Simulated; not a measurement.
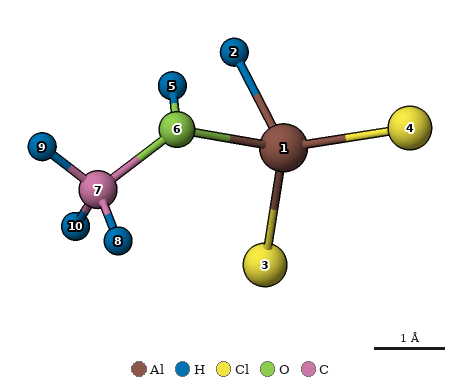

Starting structure of CH$_{5}$AlCl$_{2}$O (started from a transition state, displaced along its imaginary mode). The picture is a ball-and-stick view, seen at a tilt.

Level of theory: RKS PBE0-D4/def2-TZVP.

Input file:
```yaml
crystal:
  periodic: [false, false, false]
  atoms:
    - {symbol: Al, position_ang: [-1.477053, 0.325995, -0.177960]}
    - {symbol: H, position_ang: [-1.654610, -1.071666, 0.679645]}
    - {symbol: Cl, position_ang: [-1.352598, 0.027396, -2.260889]}
    - {symbol: Cl, position_ang: [-2.513976, 1.968885, 0.576008]}
    - {symbol: H, position_ang: [-0.286289, -0.733009, 0.803565]}
    - {symbol: O, position_ang: [0.187612, 0.001697, 0.609415]}
    - {symbol: C, position_ang: [1.522147, -0.116343, 0.043627]}
    - {symbol: H, position_ang: [1.914777, 0.880088, -0.179842]}
    - {symbol: H, position_ang: [2.164162, -0.586614, 0.783376]}
    - {symbol: H, position_ang: [1.495927, -0.696529, -0.876844]}
basis:
  gaussian: {orbitals: def2-TZVP}
hamiltonian: {xc: pbe0, dispersion: d4}
relax: {f_tol: 0.005, max_steps: 200}
```

Command:
```bash
dft run in.yaml --threads 8 --pin off --events-out ev --progress --plain --max-ram 19148MiB
```

### Predict the outcome.

The largest move after the best rigid fit is that of Cl4, 1.12 Å. Largest moves by element: Cl 1.12 Å, H 0.90 Å, O 0.48 Å, Al 0.23 Å, C 0.22 Å. Near-neighbour distances that change, for instance: Al1–H2 1.649 → 1.575 Å, Al1–O6 1.870 → 1.942 Å, H5–O6 0.896 → 0.964 Å, Al1–Cl4 2.084 → 2.119 Å. Bond angles that change, for instance: Al1–O6–H5 76.3° → 112.4°, H2–Al1–O6 74.3° → 99.9°, Cl4–Al1–O6 115.3° → 100.2°. Over 18 geometry steps the energy falls by 88.9 kJ/mol. Largest force component: 5.7 eV/Å at the start, 0.0033 eV/Å at the end. The run took 48 s on 8 threads of Arm Neoverse V1, on a shared host.

The structure at the end:

```xyz
10

Al   -1.5586    0.1293   -0.0883
H    -2.5147   -0.8127    0.7352
Cl   -1.3360   -0.3020   -2.1614
Cl   -1.4305    2.1917    0.3805
H     0.2159   -1.4404    0.6286
O     0.1630   -0.4797    0.5726
C     1.3999    0.0682    0.0681
H     1.2868    1.1486    0.1067
H     2.2145   -0.2474    0.7181
H     1.5598   -0.2556   -0.9600
```

The end point in the same view:

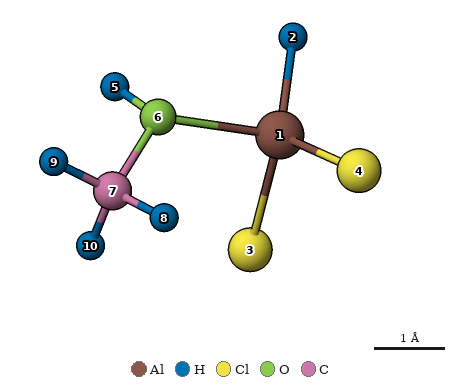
